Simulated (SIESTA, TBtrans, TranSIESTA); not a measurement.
# Green-function transport: Cr chain with an N atom bridging one bond, part 2 of 5

Aim: the current through Cr chain with an N atom bridging one bond as the bias grows, with the potential solved under bias. The current runs along the third cell vector; the first and last atoms are layers of the leads.

SIESTA 5.4.2, TranSIESTA 5.4.2 and TBtrans 5.4.2; LDA, numerical atomic orbitals (DZP), PseudoDojo norm-conserving files converted to PSML; Green functions with half-infinite leads (the session's first sound run).

So far. Step 2 (One principal layer of the lead): SIESTA lists orbital radii in bohr. The longest on the lead's atoms, 7.43 bohr, is 3.93 Å, so two such orbitals overlap up to 7.86 Å; the nearest atoms of layers two apart are 12.00 Å apart. The projectors of the pseudopotentials let the Hamiltonian reach a little farther than the overlap.

## Step 3: The junction at zero bias

This step: LDA, numerical atomic orbitals (DZP), PseudoDojo norm-conserving files converted to PSML; open system by non-equilibrium Green functions (TranSIESTA 5.4.2).

Now the junction itself. A periodic cycle gives a start, then the density is found from Green functions with open boundaries, summed on a complex contour that starts below the deepest valence shell.

Contents of DEV.fdf:

```
SystemLabel DEV
NumberOfAtoms 13
NumberOfSpecies 2
%block ChemicalSpeciesLabel
  1 24 Cr
  2 7 N
%endblock ChemicalSpeciesLabel
LatticeConstant 1.0 Ang
%block LatticeVectors
  9.000000 0.000000 0.000000
  0.000000 9.000000 0.000000
  0.000000 0.000000 29.000000
%endblock LatticeVectors
AtomicCoordinatesFormat Ang
%block AtomicCoordinatesAndAtomicSpecies
  4.500000 4.500000 1.200000 1
  4.500000 4.500000 3.600000 1
  4.500000 4.500000 6.000000 1
  4.500000 4.500000 8.400000 1
  4.500000 4.500000 10.800000 1
  4.500000 4.500000 13.200000 1
  5.650218 4.500000 14.500000 2
  4.500000 4.500000 15.800000 1
  4.500000 4.500000 18.200000 1
  4.500000 4.500000 20.600000 1
  4.500000 4.500000 23.000000 1
  4.500000 4.500000 25.400000 1
  4.500000 4.500000 27.800000 1
%endblock AtomicCoordinatesAndAtomicSpecies
%block DM.InitSpin
  1 4.00
  2 4.00
  3 4.00
  4 4.00
  5 4.00
  6 4.00
  8 4.00
  9 4.00
  10 4.00
  11 4.00
  12 4.00
  13 4.00
%endblock DM.InitSpin
XC.Functional LDA
XC.Authors PW92
PAO.BasisSize DZP
PAO.EnergyShift 0.01 Ry
PAO.SplitNorm 0.15
Mesh.Cutoff 300 Ry
ElectronicTemperature 300 K
Spin polarized
MaxSCFIterations 200
SCF.MustConverge true
SCF.DM.Tolerance 0.002
SCF.H.Tolerance 0.03 eV
TS.SCF.DM.Tolerance 0.0001
TS.SCF.H.Tolerance 2.205e-04 Ry
SCF.Mixer.Method Pulay
SCF.Mixer.Weight 0.05
SCF.Mixer.History 10
WriteMullikenPop 1
%block kgrid.MonkhorstPack
  1 0 0 0.0
  0 1 0 0.0
  0 0 6 0.0
%endblock kgrid.MonkhorstPack
%block TS.Elecs
  Left
  Right
%endblock TS.Elecs
%block TS.Elec.Left
  HS ELEC.TSHS
  DM-init bulk
  chemical-potential Left
  semi-inf-direction -A3
  electrode-position 1
  bulk true
  Eta 0.0001 eV
  Out-of-core true
  tbt.Out-of-core false
%endblock TS.Elec.Left
%block TS.Elec.Right
  HS ELEC.TSHS
  DM-init bulk
  chemical-potential Right
  semi-inf-direction +A3
  electrode-position end -1
  bulk true
  Eta 0.0001 eV
  Out-of-core true
  tbt.Out-of-core false
%endblock TS.Elec.Right
%block TS.ChemPots
  Left
  Right
%endblock TS.ChemPots
%block TS.ChemPot.Left
  mu V/2
  contour.eq
    begin
      C-Left
      T-Left
    end
%endblock TS.ChemPot.Left
%block TS.Contour.C-Left
  part circle
  from -90.0 eV + V/2 to -10 kT + V/2
  points 40
  method g-legendre
%endblock TS.Contour.C-Left
%block TS.Contour.T-Left
  part tail
  from prev to inf
  points 10
  method g-fermi
%endblock TS.Contour.T-Left
%block TS.ChemPot.Right
  mu -V/2
  contour.eq
    begin
      C-Right
      T-Right
    end
%endblock TS.ChemPot.Right
%block TS.Contour.C-Right
  part circle
  from -90.0 eV - V/2 to -10 kT - V/2
  points 40
  method g-legendre
%endblock TS.Contour.C-Right
%block TS.Contour.T-Right
  part tail
  from prev to inf
  points 10
  method g-fermi
%endblock TS.Contour.T-Right
TS.Elecs.Neglect.Principal true
TS.Contours.Eq.Pole 2.5 eV
%block TS.Contours.nEq
  neq
%endblock TS.Contours.nEq
%block TS.Contour.nEq.neq
  part line
  from -|V|/2 - 5 kT to |V|/2 + 5 kT
  delta 0.02 eV
  method mid-rule
%endblock TS.Contour.nEq.neq
SaveElectrostaticPotential true
DM.UseSaveDM true
SolutionMethod transiesta
TS.Voltage 0 eV
TS.SCF.dQ.Converge false
TS.Contours.nEq.Eta 0.005 eV
```

The run is started by

```console
$ OMP_NUM_THREADS=1 mpirun -n 4 siesta DEV.fdf > main.scf0.out
```

Output:

```text
[set-up: chosen lines alone; mixer, timer, moment and ruler lines and repeats of a warning are left out throughout]
                           *  WELCOME TO SIESTA  *
reinit: Reading from file DEV.fdf
reinit: System Label: DEV
Semicore shell(s) with  8 electrons included in the valence for Cr
# WARNING: This information might be incomplete!
siesta: System type = chain
initatomlists: Number of atoms, orbitals, and projectors:     13   241   224
redata: Spin configuration                          = collinear
redata: Mesh Cutoff                                 =   300.0000 Ry
redata: Max. number of SCF Iter                     =      200
Total number of electrons:   173.000000
siesta: k-grid: Number of k-points = 4
ts: Voltage                                         =    0.0000 Volts
ts: Electronic temperature                          =  300.000000 K
ts: Solution method                                 =    BTD
ts:           >> Electrodes <<
ts: >> Left
ts:   Semi-infinite direction for electrode         = negative wrt. E3
ts:   Chemical shift                                =    0.000000 eV
ts:   Electronic temperature                        =  300.000000 K
ts:   Bulk H, S in electrode region                 =    T
ts: >> Right
ts:   Semi-infinite direction for electrode         = positive wrt. E3
ts:   Chemical shift                                =    0.000000 eV
ts:   Electronic temperature                        =  300.000000 K
ts:   Bulk H, S in electrode region                 =    T
ts:            >> Residual contour <<
ts:    Number of poles                              =   16
ts:          >> Equilibrium contour <<
 Left principal cell is perfect!
 Right principal cell is perfect!
Attempting to read DM, EDM from TSDE file... Failed...
Attempting to read DM from file... Failed...
transiesta: Initialization run using siesta
InitMesh: MESH = 96 x 96 x 320 = 2949120
InitMesh: Mesh cutoff (required, used) =   300.000   314.456 Ry
[...]
iscf     Eharris(eV)        E_KS(eV)     FreeEng(eV)     dDmax    Ef(eV) dHmax(eV)
   scf:    1   -28355.680868   -28966.581751   -28966.684926  0.703018 -0.160739 36.663211
   scf:    2   -29126.668716   -29096.684199   -29096.768710  0.474052 -0.988033 60.661199
   scf:    3   -29153.284299   -29129.000395   -29129.086563  0.154166 -1.108535 45.185287
   scf:    4   -29289.575340   -29237.915637   -29237.997305  0.299665 -2.655662 16.540350
   scf:    5   -29260.740645   -29253.161636   -29253.229665  0.251084 -3.247171  4.242160
   scf:    6   -29255.368804   -29254.437868   -29254.494582  0.048650 -3.376425  2.173098
   scf:    7   -29255.257900   -29254.877320   -29254.924082  0.014387 -3.419611  1.311462
   scf:    8   -29255.000160   -29255.262317   -29255.287689  0.049092 -3.529457  2.091424
   scf:    9   -29255.028337   -29255.286077   -29255.315096  0.025312 -3.549571  2.766865
   scf:   10   -29254.246981   -29254.953433   -29254.978189  0.019822 -3.475630  4.595181
   scf:   11   -29255.727193   -29255.540915   -29255.569028  0.038423 -3.395209  1.333543
   scf:   12   -29255.584987   -29255.568346   -29255.596324  0.004800 -3.377984  0.762069
   scf:   13   -29254.976017   -29255.412994   -29255.442098  0.015367 -3.357722  2.210299
   scf:   14   -29255.153290   -29255.513238   -29255.540793  0.017159 -3.387511  1.528849
   scf:   15   -29255.608286   -29255.587820   -29255.615949  0.006907 -3.400130  0.452059
   scf:   16   -29255.591379   -29255.592504   -29255.621051  0.003581 -3.401286  0.106658
   scf:   17   -29255.590988   -29255.592031   -29255.620587  0.000720 -3.401850  0.164476
   scf:   18   -29255.593445   -29255.593147   -29255.621575  0.000926 -3.403875  0.041374
   scf:   19   -29255.594161   -29255.593679   -29255.621919  0.001670 -3.409946  0.032057
   scf:   20   -29255.593803   -29255.593745   -29255.621973  0.000159 -3.409985  0.027946
SCF Convergence by DM+H criterion
max |DM_out - DM_in|         :     0.0001585934
max |H_out - H_in|      (eV) :     0.0279459950
SCF cycle converged after 20 iterations
[...]
*  WELCOME TO TRANSIESTA  *
[...]
transiesta: Initializing bulk DM in electrodes.
[...]
transiesta: Charge distribution, target =    173.00000
Total charge                  [Q]  :    115.30234     57.73525    173.03759
Device                        [D]  :     38.79986     21.53796
Left                          [E1] :    37.59390     17.70159
Left                 / device [C1] :     0.43778      0.26435
Right                         [E2] :    37.59390     17.70159
Right                / device [C2] :     0.43778      0.26435
Other                         [O]  :      0.43911      0.26539
Excess charge                [dQ]  :  3.75880E-02
ts-q:         D        E1        C1        E2        C2         dQ    Qup-Qdn
ts-q:    60.232    55.295     0.686    55.295     0.686 -0.100E+00  0.575E+02
[...]
iscf     Eharris(eV)        E_KS(eV)     FreeEng(eV)     dDmax    Ef(eV) dHmax(eV)
ts-scf:    1   -36286.534857   -36287.570917   -36287.570917  0.011542 -3.409985  0.829853
ts-q:    60.442    55.295     0.697    55.295     0.697  0.131E+00  0.576E+02
[... further lines left out ...]
ts-q:    60.335    55.295     0.697    55.295     0.697  0.242E-01  0.576E+02
ts-scf:    5   -36288.678781   -36288.614566   -36288.614566  0.001192 -3.409985  0.061949
ts-q:    60.329    55.295     0.696    55.295     0.696  0.173E-01  0.576E+02
ts-scf:    6   -36288.484117   -36288.549295   -36288.549295  0.000480 -3.409985  0.030139
ts-q:    60.331    55.295     0.695    55.295     0.695  0.166E-01  0.576E+02
ts-scf:    7   -36288.293174   -36288.421244   -36288.421244  0.002228 -3.409985  0.044455
ts-q:    60.343    55.295     0.695    55.295     0.695  0.293E-01  0.576E+02
ts-scf:    8   -36288.623275   -36288.522785   -36288.522785  0.000858 -3.409985  0.069893
ts-q:    60.318    55.295     0.694    55.295     0.694  0.858E-03  0.576E+02
ts-scf:    9   -36288.218450   -36288.371363   -36288.371363  0.001366 -3.409985  0.152649
ts-q:    60.342    55.295     0.695    55.295     0.695  0.282E-01  0.576E+02
ts-scf:   10   -36288.767322   -36288.570802   -36288.570802  0.001259 -3.409985  0.074479
ts-q:    60.336    55.295     0.695    55.295     0.695  0.226E-01  0.576E+02
ts-scf:   11   -36288.536862   -36288.553757   -36288.553757  0.000314 -3.409985  0.016007
ts-q:    60.336    55.295     0.695    55.295     0.695  0.212E-01  0.576E+02
ts-scf:   12   -36288.484144   -36288.518924   -36288.518924  0.000329 -3.409985  0.017459
ts-q:    60.334    55.295     0.695    55.295     0.695  0.196E-01  0.576E+02
ts-scf:   13   -36288.509073   -36288.513973   -36288.513973  0.000111 -3.409985  0.000983
ts-q:    60.334    55.295     0.695    55.295     0.695  0.197E-01  0.576E+02
ts-scf:   14   -36288.513701   -36288.513838   -36288.513838  0.000117 -3.409985  0.000911
ts-q:    60.335    55.295     0.695    55.295     0.695  0.196E-01  0.576E+02
ts-scf:   15   -36288.508751   -36288.511294   -36288.511294  0.000298 -3.409985  0.000475
ts-q:    60.335    55.295     0.695    55.295     0.695  0.196E-01  0.576E+02
ts-scf:   16   -36288.511028   -36288.511161   -36288.511161  0.000049 -3.409985  0.000424
SCF Convergence by DM+H criterion
max |DM_out - DM_in|         :     0.0000486677
max |H_out - H_in|      (eV) :     0.0004242198
     Q(TS) - Q(dev)          :     0.0196275513
SCF cycle converged after 16 iterations
[...]
siesta: E_KS(eV) =           -29256.0263
[...]
Max    1.713900    constrained
[...]
Max    1.713900    constrained
[...]
transiesta: Charge distribution, target =    173.00000
Total charge                  [Q]  :    115.29623     57.72340    173.01963
Device                        [D]  :     38.80962     21.52492
Left                          [E1] :    37.59390     17.70159
Left                 / device [C1] :     0.42985      0.26495
Right                         [E2] :    37.59390     17.70159
Right                / device [C2] :     0.42985      0.26495
Other                         [O]  :      0.43911      0.26539
Excess charge                [dQ]  :  1.96276E-02
[...]
siesta: Final energy (eV):
siesta:  Band Struct. =   -5415.843224
siesta:       Kinetic =   13071.840413
siesta:       Hartree =   23156.535983
siesta:         Edftu =       0.000000
siesta:       Eso     =       0.000000
siesta:    Ext. field =       0.000000
siesta:         Exch. =   -4005.118187
siesta:         Corr. =    -353.749275
siesta:     Bulk bias =       0.000000
siesta:   Exch.-corr. =   -4358.867462
siesta:  Ion-electron =  -60318.740625
siesta:       Ion-ion =    -806.794636
siesta:       Ekinion =       0.000000
siesta: D3 dispersion =       0.000000
siesta:         Total =  -29256.026326
ts:         E-dN  =       0.000000
ts:     Band Stru =   -1854.279728
ts:       Kinetic =    4469.801545
ts:      Ion-elec =  -58749.186591
ts:         Total =  -36288.511161
siesta:         Fermi =      -3.409985
siesta: Atomic forces (eV/Ang):
siesta:      1    0.000006    0.000000   -0.015926
siesta:      2    0.000070    0.000000    0.012187
siesta:      3    0.006623    0.000000    0.024572
siesta:      4   -0.005021   -0.000000   -0.114666
siesta:      5    0.047896    0.000000    0.271227
siesta:      6    0.565372    0.000000    1.713900
siesta:      7   -1.231232    0.000000   -0.000004
siesta:      8    0.565369    0.000000   -1.713894
siesta:      9    0.047896    0.000000   -0.271238
siesta:     10   -0.005021    0.000000    0.114676
siesta:     11    0.006623    0.000000   -0.024571
siesta:     12    0.000070    0.000000   -0.012188
siesta:     13    0.000006    0.000000    0.015925
siesta: ----------------------------------------
siesta:    Tot   -0.001342    0.000000   -0.000000
[...]
WARNING: BASIS_ENTHALPY and BASIS_HARRIS_ENTHALPY files are deprecated. They will be removed in future releases.
[...]
Mulliken Atomic Populations:
Atom #   charge [q] valence [e]      Sz [e]  Species
     1     0.000000   14.000000    5.016506  Cr
     2    -0.000000   14.000000    5.016506  Cr
     3    -0.000283   14.000283    5.017777  Cr
     4     0.005137   13.994863    5.010827  Cr
     5     0.059433   13.940567    4.955036  Cr
     6     0.118054   13.881946    4.010242  Cr
     7    -0.384309    5.384309   -0.480961  N
     8     0.118052   13.881948    4.010243  Cr
     9     0.059435   13.940565    4.955036  Cr
    10     0.005137   13.994863    5.010827  Cr
    11    -0.000283   14.000283    5.017777  Cr
    12    -0.000000   14.000000    5.016506  Cr
    13    -0.000000   14.000000    5.016506  Cr
-------------------------------------------
 Total    -0.019628               57.572826
[...]
dhscf: Vacuum level (max, mean) =    0.986522    0.192121 eV
[...]
Job completed
Job completed
```

Wall time 32 s (4 MPI ranks of Arm Neoverse V1, shared host); peak memory 1.1 GiB.

This step gave:

```yaml
orbitals: 241
excess_charge_of_the_open_region: 0.0196 e
```

Mulliken moment by atom:

| atom | Mulliken moment (μB) |
| --- | --- |
| Cr1 | 5.02 |
| Cr2 | 5.02 |
| Cr3 | 5.02 |
| Cr4 | 5.01 |
| Cr5 | 4.96 |
| Cr6 | 4.01 |
| N7 | -0.48 |
| Cr8 | 4.01 |
| Cr9 | 4.96 |
| Cr10 | 5.01 |
| Cr11 | 5.02 |
| Cr12 | 5.02 |
| Cr13 | 5.02 |

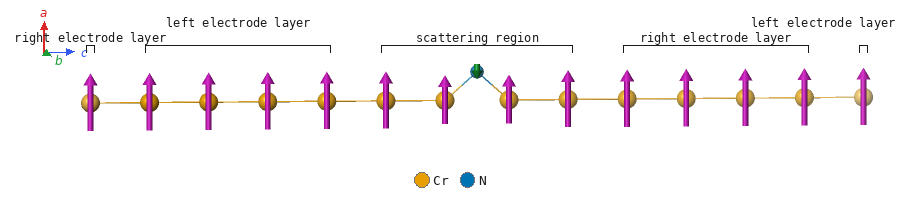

Mulliken moment as arrows, the longest 5.02 μB. Up and down stand for the sign. Arrows give size and sign along the axis of quantisation, drawn up and down the page. Each arrow also spans its atom, so small moments look longer than they are. The two directions have two colours. Some periodic images of atoms are drawn too.

The open region is not held to a fixed charge; it ends 0.020 electron over neutrality, which is small. The largest force on an atom between the electrode layers and over 3 Å from them is 1.8 eV/Å, so this geometry lies well off its minimum at this level.

## Step 4: Transmission at zero bias

This step: LDA, numerical atomic orbitals (DZP), PseudoDojo norm-conserving files converted to PSML; open system by non-equilibrium Green functions (TBtrans 5.4.2).

With the Hamiltonian fixed, the transmission follows on an energy grid along the real axis; no further self-consistency is needed.

Contents of TBT.fdf:

```
TS.Voltage 0 eV
%block TBT.k
  1 0 0 0.0
  0 1 0 0.0
  0 0 1 0.0
%endblock TBT.k
%block TBT.Contour.line
  from -2.0125 eV to 2.0125 eV
  delta 0.025 eV
  method mid-rule
%endblock TBT.Contour.line
TBT.T.Bulk true
TBT.DOS.Gf true
TBT.T.Eig 3
TBT.Elecs.Eta 0.0001 eV
TBT.DOS.A true
TBT.Current.Orb true
%include DEV.fdf
```

The run is started by

```console
$ OMP_NUM_THREADS=1 mpirun -n 4 tbtrans TBT.fdf > main.tbt0.out
```

Output:

```text
[set-up: chosen lines alone; mixer, timer, moment and ruler lines and repeats of a warning are left out throughout]
                           *  WELCOME TO TBtrans  *
reinit: Reading from file TBT.fdf
reinit: System Label: DEV
tbt: Number of transport k-points = 1
tbt: Electronic temperature (reference)             =  300.0000 K
tbt: No applied bias
tbt:           >> Electrodes <<
tbt: >> Left
tbt:   Chemical shift                               =    0.000000 eV
tbt:   Electronic temperature                       =  300.000000 K
tbt:   Electrode self-energy imaginary Eta          =  0.1000E-03 eV
tbt: >> Right
tbt:   Chemical shift                               =    0.000000 eV
tbt:   Electronic temperature                       =  300.000000 K
tbt:   Electrode self-energy imaginary Eta          =  0.1000E-03 eV
ts:              >> TBtrans contour <<
 Left principal cell is perfect!
 Right principal cell is perfect!
Region (5): [A]-device
  [ 5 -- 9 ]
  [ 1 -- 4 ]
  [ 5 -- 8 ]
  [ 10 -- 13 ]
  [ 6 -- 9 ]
Region (2): [TRI] device region
tbt: [memory] sum of electrode and sparse: 1.190 MB
tbt: Estimated file size of DEV.TBT_UP.nc: 4.492 MB
[...]
Currents (ensure entire Fermi function window):
Left -> Right, V [V] / I [A]:  0.00000     V /  0.00000     A
Left -> Right, V [V] / P [W]:  0.00000     V /  0.00000     W
[...]
tbt: Estimated file size of DEV.TBT_DN.nc: 4.492 MB
[...]
Currents (ensure entire Fermi function window):
Left -> Right, V [V] / I [A]:  0.00000     V /  0.00000     A
Left -> Right, V [V] / P [W]:  0.00000     V /  0.00000     W
```

Elapsed: 5.2 s, on 4 MPI ranks; peak memory 0.17 GiB.

This step gave:

```yaml
transmission_of_spin_up: 2.539
transmission_of_spin_down: 0.8600
open_channels_spin_up: 2.998
open_channels_spin_down: 0.9997
conductance: 1.690 G₀
thermopower: 4.998 μV/K
```

Each spin. Table of transmission by energy, zero at the Fermi level:

| energy (eV) | up | down |
| --- | --- | --- |
| -2.0000 | 1.57 | 0.00140 |
| -1.7500 | 1.72 | 3.0e-4 |
| -1.5000 | 1.95 | 0.00134 |
| -1.2500 | 3.76 | 0.0143 |
| -1.0000 | 4.88 | 0.0553 |
| -0.7500 | 4.64 | 0.151 |
| -0.5000 | 3.69 | 0.332 |
| -0.3750 | 3.77 | 0.457 |
| -0.2500 | 3.67 | 0.597 |
| 0.0000 | 2.54 | 0.860 |
| 0.2500 | 0.828 | 0.995 |
| 0.5000 | 0.786 | 0.915 |
| 0.7500 | 0.778 | 1.82 |
| 1.0000 | 1.10 | 2.33 |
| 1.2500 | 1.31 | 2.46 |
| 1.3000 | 1.32 | 2.46 |
| 1.5000 | 1.32 | 2.42 |
| 1.7500 | 1.29 | 2.29 |
| 2.0000 | 1.26 | 1.50 |

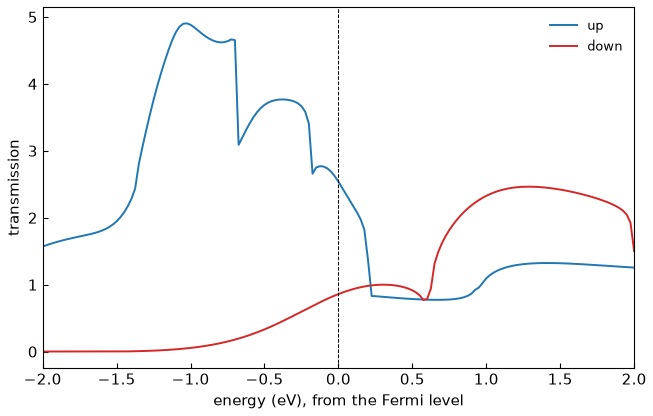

Transmission, plotted against energy.

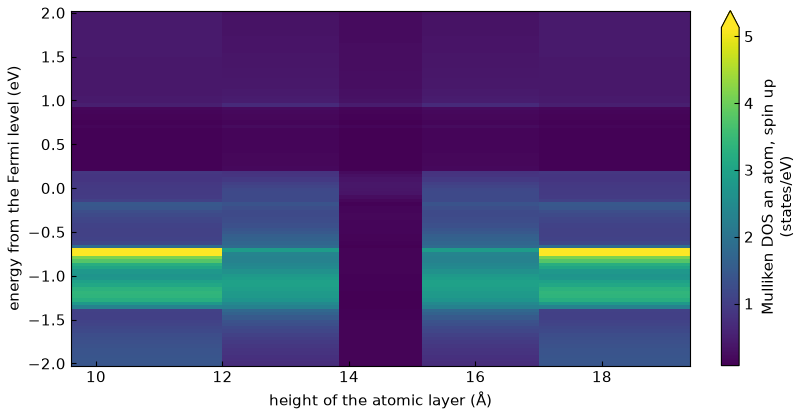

Mulliken DOS an atom, spin up over height of the atomic layer and energy from the Fermi level.

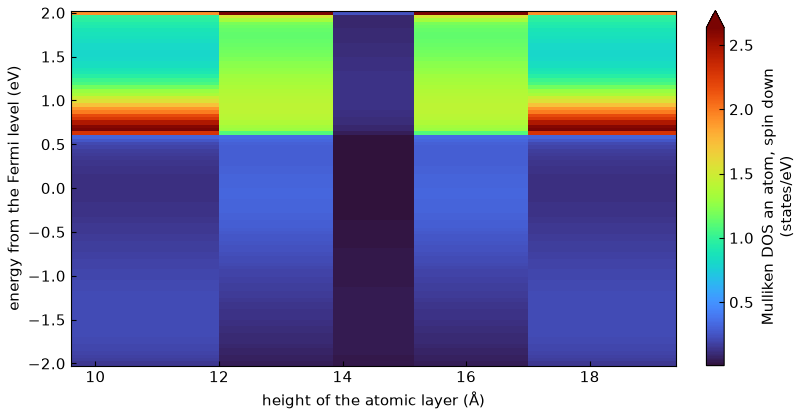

Mulliken DOS an atom, spin down over height of the atomic layer and energy from the Fermi level.

Each spin. Open channels of the lead against energy, zero at the Fermi level:

| energy (eV) | up | down |
| --- | --- | --- |
| -2.0000 | 4.00 | 0.999 |
| -1.7500 | 4.00 | 0.999 |
| -1.5000 | 4.00 | 1.000 |
| -1.2500 | 5.99 | 1.000 |
| -1.0000 | 5.99 | 1.000 |
| -0.7500 | 5.99 | 1.000 |
| -0.5000 | 4.00 | 1.000 |
| -0.2500 | 4.00 | 1.000 |
| 0.0000 | 3.00 | 1.000 |
| 0.2500 | 1.000 | 1.000 |
| 0.5000 | 1.000 | 1.000 |
| 0.7500 | 1.000 | 4.00 |
| 1.0000 | 3.00 | 4.00 |
| 1.2500 | 3.00 | 4.00 |
| 1.5000 | 3.00 | 4.00 |
| 1.7500 | 3.00 | 4.00 |
| 2.0000 | 3.00 | 4.00 |

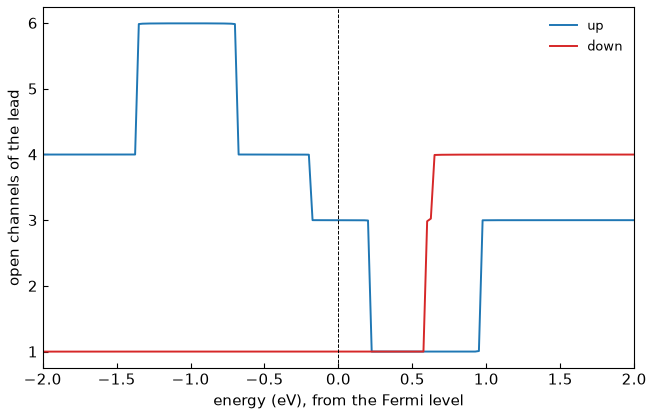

Open channels of the lead, plotted against energy.

Table of eigenchannel transmission by energy, zero at the Fermi level:

| energy (eV) | channel 1 up | channel 2 up | channel 3 up | channel 1 down | channel 2 down | channel 3 down |
| --- | --- | --- | --- | --- | --- | --- |
| -2.000 | 0.973 | 0.400 | 0.136 | 0.00140 | 3.4e-12 | 2.3e-14 |
| -1.500 | 0.998 | 0.689 | 0.214 | 0.00134 | 5.0e-12 | 8.4e-14 |
| -1.000 | 1.000 | 0.982 | 0.982 | 0.0553 | 3.9e-12 | 4.7e-14 |
| -0.500 | 0.997 | 0.965 | 0.927 | 0.332 | 4.0e-12 | 9.0e-14 |
| 0.000 | 1.000 | 0.955 | 0.584 | 0.860 | 5.6e-12 | 1.1e-12 |
| 0.500 | 0.786 | 3.7e-8 | 1.2e-9 | 0.915 | 1.9e-9 | 1.7e-9 |
| 1.000 | 0.928 | 0.0906 | 0.0770 | 1.000 | 0.721 | 0.596 |
| 1.500 | 0.944 | 0.300 | 0.0761 | 0.879 | 0.863 | 0.663 |
| 2.000 | 0.930 | 0.283 | 0.0420 | 0.810 | 0.603 | 0.0866 |

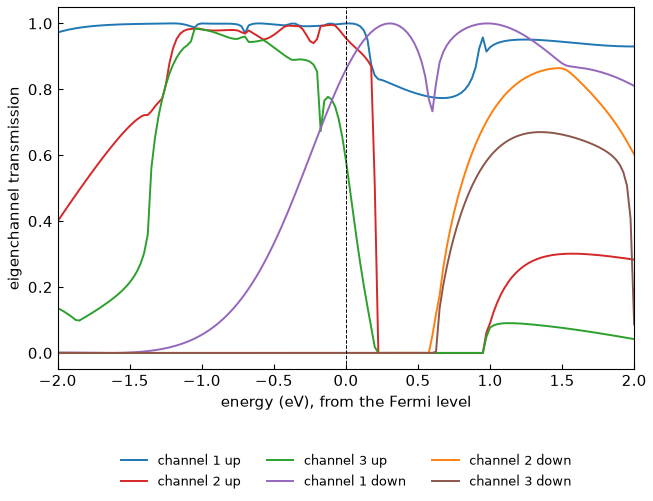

Eigenchannel transmission, plotted against energy.

The conductance is 1.69 G0. The largest eigenchannels at the Fermi level pass 1.00, 0.96, 0.86 and 0.58. By hand: With G0 = 2e²/h = 77.48 µS, G = 1.69 × 77.48 µS = 131 µS, a resistance of 7.64 kΩ. Mott's formula S = −(π²k²T/3e) d ln T/dE has the factor 7.33 µV/K × eV at 300 K; T(−0.05 eV) = 3.504 and T(+0.05 eV) = 3.256 give a slope of -0.733 per eV and S ≈ 5.37 µV/K, against 5.00 from the full integral. The shot noise follows from the channels: F = ΣT(1 − T)/ΣT = 0.406 / 3.40 = 0.12.

(Continued in part 3 of 5.)

[Logs are printed without paths, hosts, clocks, repeated set-up lines and the standing remarks that a program may print on its own settings, such as how far it seeks lower states.]

[Hosts, paths, dates, database ids (printed as entryN), source tags and the programs' standing remarks are cut or masked in the printed files.]

[The hand estimate by Mott's formula is printed only where it lies within 25 % of the full integral.]
